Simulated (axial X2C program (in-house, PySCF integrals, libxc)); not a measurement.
# Run report: SgP, relativistic diatomic calculation

- system: SgP, single determinant with Ω = 3/2.
- method: PBE0, two-component X2C with atomic mean-field Coulomb and Gaunt terms, Sg dyall-cv3z, P dyall-v3z (cores contracted) (axial X2C program (in-house, PySCF integrals, libxc))

### The input
```
{"zs": [106, 15], "q": 0, "bas": ["dyall-cv3z", "dyall-v3z"], "levels": ["PBE0", "HF", "B97-3"], "cc": true, "r0": 2.3, "thr": -1.0, "nmax": 90, "npts": 10, "nst": 2, "ntry": 6}
```

The line is the task of a batch: nuclear charges, charge, bases, the levels to run, a first guess of the distance and further settings. This report covers PBE0 with spin-orbit coupling. The log is that of the reference distance 2.173 Å.

Hardware: 1 thread of AMD EPYC (Zen 5), 24 GiB of memory available, shared host.

Launched within a batch (the task file carries these settings):
```bash
python <driver script> task.json out
```

### Log
```
two-component X2C + atomic mean field  PBE0
basis functions 268  fitting functions 1233  grid points 5077
iter        total energy     max residual
   1     -41006.563490598     4.36e+01
   2     -41007.982138245     2.96e+01
   3     -41008.667434990     1.72e+00
   4     -41008.679893169     2.64e+00
   5     -41008.743468998     1.38e+00
   6     -41008.771130988     1.46e+00
   7     -41008.859824378     3.43e-01
   8     -41008.862097390     2.29e-01
   9     -41008.862993906     8.46e-02
  10     -41008.863088554     2.35e-02
  11     -41008.863157234     1.29e-02
  12     -41008.863175465     4.89e-03
  13     -41008.863178111     3.87e-03
  14     -41008.863178944     1.08e-03
  15     -41008.863179232     7.25e-04
  16     -41008.863179333     1.21e-03
  17     -41008.863179372     2.41e-04
  18     -41008.863179379     1.87e-04
  19     -41008.863179380     5.19e-05
  20     -41008.863179381     5.48e-05
  21     -41008.863179381     8.46e-06
converged
one-electron -56050.09575108  Coulomb 15371.40631052  exact exchange -163.29049012  xc functional -503.06751706  nuclear repulsion 387.20283726  atomic mean-field constant -51.01856890
```

### The points of the curve

```tsv
R (Å)	E (hartree)	dipole (D; origin at the first atom, positive when the second is positive)	highest filled (eV)	lowest empty (eV)
2.043	−41008.853926	−3.49	−5.09	−3.08
2.108	−41008.861450	−3.63	−5.14	−3.14
2.173	−41008.863179	−3.73	−5.19	−3.19
2.249	−41008.859960	−3.80	−5.24	−3.24
2.325	−41008.852996	−3.82	−5.27	−3.28
```

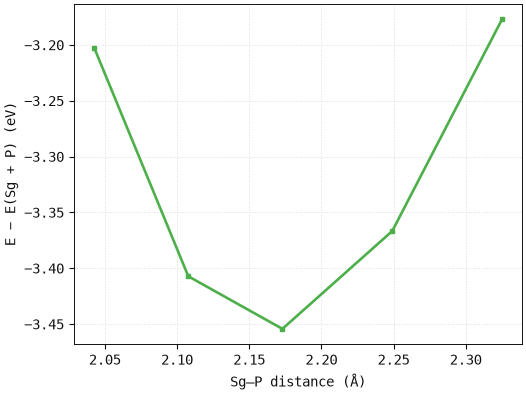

**Figure 1.** Energy at 5 bond lengths, for one set of occupations held fixed; the line joins the points. A polynomial of degree 3 through 5 points gives rₑ = 2.164 Å, ωₑ = 523.1 cm⁻¹ and Bₑ = 0.1297 cm⁻¹. The minimum lies 3.46 eV below Sg + P, each computed as one determinant at the same level.

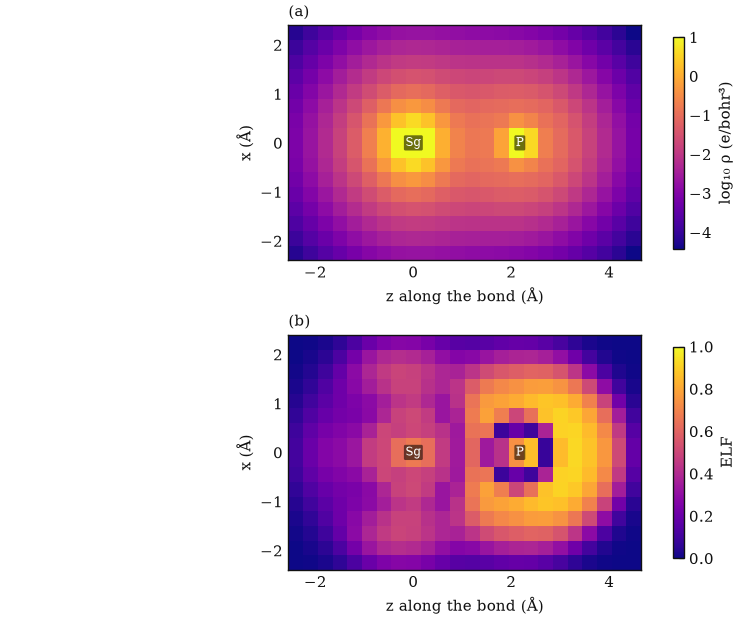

**Figure 2.** (a) electron density on a logarithmic scale; (b) electron localisation function, in a plane that holds the axis, at 2.17 Å, on points 0.3 Å apart (one half computed, the other mirrored); the structure near the nuclei is finer than these points.

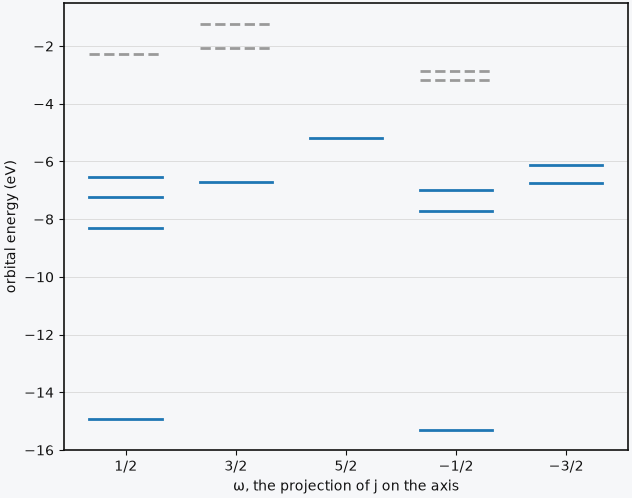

**Figure 3.** Orbital energies near the frontier at 2.17 Å, filled (solid) and empty (dashed). The highest filled spinor (5/2; 99 % Sg d) lies at −5.19 eV, the lowest empty one (−1/2; 41 % Sg s, 27 % Sg p) at −3.19 eV.

### Summary

| quantity | value |
| --- | --- |
| outcome | converged |
| bond length rₑ | 2.164 Å |
| ωₑ | 523.1 cm⁻¹ |
| energy at the minimum | −41008.86322 hartree |
| depth below the fragments | 3.46 eV |
| wall time | 17 s |
| peak memory | 0.82 GiB |

### Notes

Caveats: 5 of the 10 points asked for were kept.
